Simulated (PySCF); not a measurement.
**C6H14OSi (SMILES CC(C)OC1C[SiH2]C1): density, localisation and related maps**

The calculation's input:

```
{"job": {"kind": "nmr", "xc": "PBE0", "basis": "pcSseg-1"}, "charge": 0, "multiplicity": 1}
C     -2.118580    -0.012286    -0.815803
C     -1.481631    -0.173678     0.567058
C     -2.324170     0.522071     1.633432
O     -0.187006     0.393326     0.634362
C      0.871206    -0.368015     0.111748
C      2.214138     0.077070     0.722850
Si     3.057986    -0.025343    -0.984466
C      1.197788    -0.154777    -1.388285
H     -2.132265     1.039487    -1.091334
H     -1.558693    -0.562726    -1.567087
H     -3.139377    -0.385775    -0.798098
H     -1.412240    -1.250767     0.803409
H     -3.321403     0.091977     1.665495
H     -1.854478     0.410134     2.606910
H     -2.397075     1.581950     1.405503
H      0.692534    -1.435962     0.307748
H      2.556078    -0.546449     1.544342
H      2.113889     1.093774     1.096781
H      3.811666    -1.259130    -1.216670
H      3.787569     1.146643    -1.462611
H      0.770033     0.784786    -1.731800
H      0.843619    -0.946926    -2.044333
```

Command:

```sh
OMP_NUM_THREADS=1 python probes_run.py task.json out
```

Geometry: GFN2-xTB.

These are results of PBE0/pcSseg-1, SCF density, gas phase, non-relativistic (PySCF), not measurements.

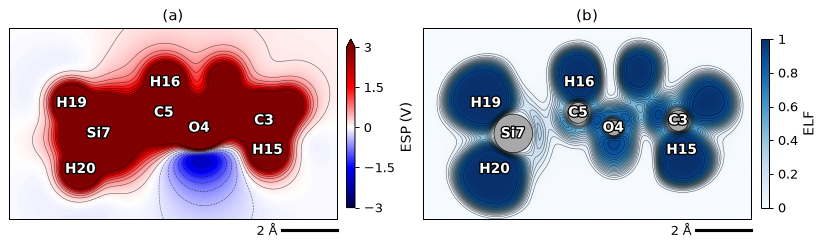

Figure 1. (a) electrostatic potential; (b) electron localisation function on the plane of atoms H19, Si7 and H20. Grey discs cover the atomic cores in the ELF map.

**What do the fields say about this system?**

Atoms in the plane: C, O, Si and H.
C–O (1.40 Å): the ELF peaks at about 0.90 between the atoms (a polar covalent bond).
C–H (1.09 Å): the ELF climbs to about 1 towards the hydrogen, as it does in any bond to H: an ordinary covalent bond to hydrogen.
Si–H (1.46 Å): the ELF climbs to about 1 towards the hydrogen.
The ELF also peaks beside O4, away from the bonds: lone-pair regions.
In this plane, outside the dense part of the molecule, the potential is most negative (−2.1 V) near O4.

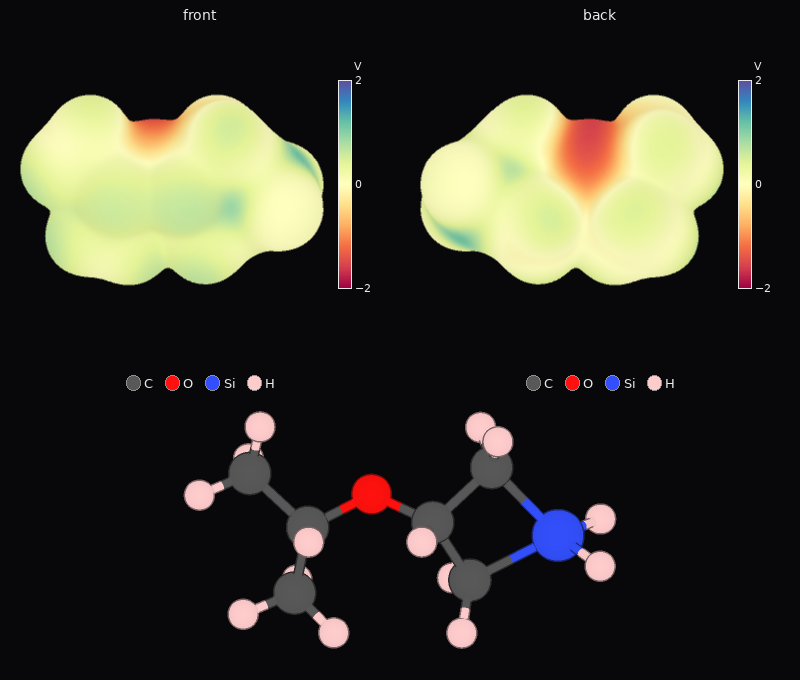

Figure 2. The molecular electrostatic potential painted on the density surface at 0.002 e/bohr³, seen from the front and from behind; red is negative and blue positive. The bare structure is drawn below in the same view.

**Where is the surface potential most negative and most positive?**

The most negative region (about −1.5 V) lies over O4, the most positive (about +1.0 V) over Si7. O4 is a likely acceptor of a hydrogen bond.

Time and hardware: the PBE0/pcSseg-1 NMR shielding run behind this (22 atoms in its input) took 2.7 min of wall time on one thread of Intel Xeon at 2.5 GHz, with a peak memory of 0.91 GiB. The host was shared with other jobs, which can slow a run.
